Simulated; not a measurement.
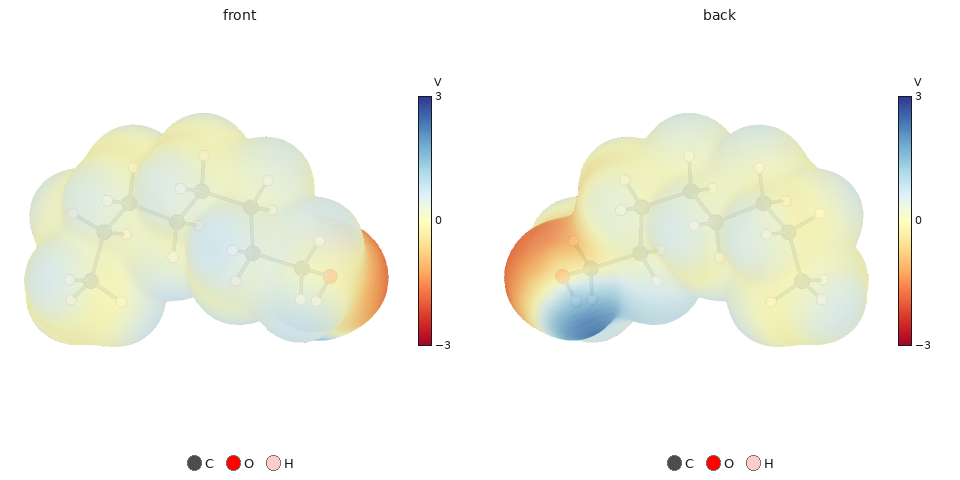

Figure. C8H18O (SMILES CCCCCCCCO). The electrostatic potential painted on the density surface at 0.002 e/bohr³, seen from the front and from behind; red is negative and blue positive.

Geometry: PBE0-D4/def2-TZVP.

Method: RKS PBE0-D4/def2-TZVPP.

The calculation's input:

```
crystal:
  periodic: [false, false, false]
  atoms:
    - {symbol: C, position_ang: [-2.192694, -2.617544, -0.987499]}
    - {symbol: C, position_ang: [-2.451335, -1.307045, -1.713584]}
    - {symbol: C, position_ang: [-2.122963, -0.066351, -0.893074]}
    - {symbol: C, position_ang: [-0.649285, 0.092012, -0.553358]}
    - {symbol: C, position_ang: [-0.355232, 1.374473, 0.209738]}
    - {symbol: C, position_ang: [1.120683, 1.613667, 0.496828]}
    - {symbol: C, position_ang: [1.742256, 0.613559, 1.458576]}
    - {symbol: C, position_ang: [3.211679, 0.875339, 1.729020]}
    - {symbol: O, position_ang: [4.017628, 0.782548, 0.570786]}
    - {symbol: H, position_ang: [-1.134665, -2.749428, -0.749613]}
    - {symbol: H, position_ang: [-2.499473, -3.473101, -1.593604]}
    - {symbol: H, position_ang: [-2.750348, -2.660434, -0.047056]}
    - {symbol: H, position_ang: [-3.504574, -1.265105, -2.010216]}
    - {symbol: H, position_ang: [-1.873931, -1.284361, -2.645501]}
    - {symbol: H, position_ang: [-2.707314, -0.082990, 0.035991]}
    - {symbol: H, position_ang: [-2.454634, 0.822653, -1.442015]}
    - {symbol: H, position_ang: [-0.061860, 0.082612, -1.481087]}
    - {symbol: H, position_ang: [-0.312496, -0.770897, 0.029409]}
    - {symbol: H, position_ang: [-0.745105, 2.221341, -0.366657]}
    - {symbol: H, position_ang: [-0.915856, 1.369510, 1.153456]}
    - {symbol: H, position_ang: [1.246387, 2.619080, 0.915250]}
    - {symbol: H, position_ang: [1.684345, 1.605777, -0.441888]}
    - {symbol: H, position_ang: [1.633270, -0.408225, 1.073594]}
    - {symbol: H, position_ang: [1.204866, 0.634512, 2.415051]}
    - {symbol: H, position_ang: [3.348805, 1.895881, 2.098084]}
    - {symbol: H, position_ang: [3.575980, 0.194760, 2.511055]}
    - {symbol: H, position_ang: [3.945866, -0.112250, 0.228328]}
basis:
  gaussian: {orbitals: def2-TZVPP}
hamiltonian: {xc: pbe0, dispersion: d4}
output: {orbitals: {seedname: orbitals}}
```

Run with:

```sh
dft run in.yaml --threads 5 --pin off --events-out ev --progress --plain --max-ram 66560MiB --backend cuda --devices 0, --max-vram 37GiB
```

### Describe the electrostatic potential map.

The most negative region (about −1.6 V) lies over O9, the most positive (about +2.2 V) over H27. O9 is a likely acceptor of a hydrogen bond.

Cost: the PBE0-D4/def2-TZVPP single point behind this (27 atoms in its input) took 12 s of wall time on one NVIDIA H100 GPU, with 5 threads of AMD EPYC 7R13. The host and GPU were shared with other jobs. The program was a development build.
